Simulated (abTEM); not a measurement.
# Electron beams through NiSe along [001]

NiSe (space group P6₃/mmc, No. 194); a = 3.729 Å and c = 5.187 Å. A parallel beam of 200 keV electrons enters along [001]; the intensities behind ever thicker crystals come from a multislice simulation (abTEM), averaged over 3 snapshots of vibrating atoms. Each diffracted beam stands for itself alone; its equivalents by symmetry are as strong.

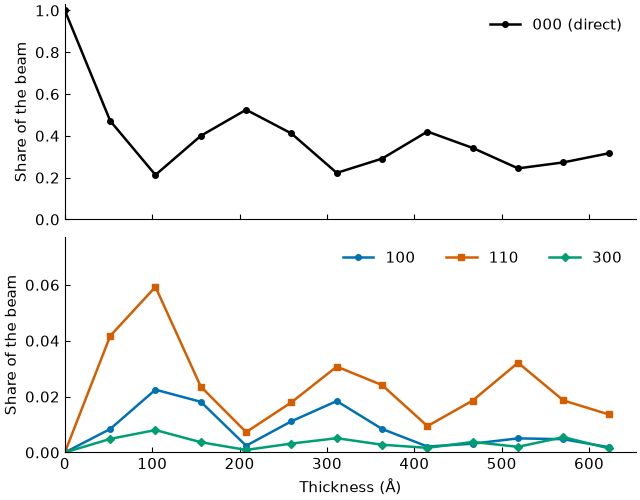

The direct beam falls to 21 % near 104 Å and is back at 52 % near 208 Å. Electrons scatter so strongly that those in the diffracted beams are scattered back again; in thick crystals intensity swings to and fro between the beams. The strongest diffracted beam, 110, reaches 5.9 % at 104 Å. The potential includes the change by bonding. With free atoms instead, the largest difference among the thicknesses shown is on 000 at 363 Å: 24.7 instead of 29.1 %. The points lie 52 Å apart, so quicker swings would not show.

Cost of the run (abTEM, diffraction pattern, NiSe): 2.1 min of wall time on 1 thread of Arm Neoverse N1, shared host.
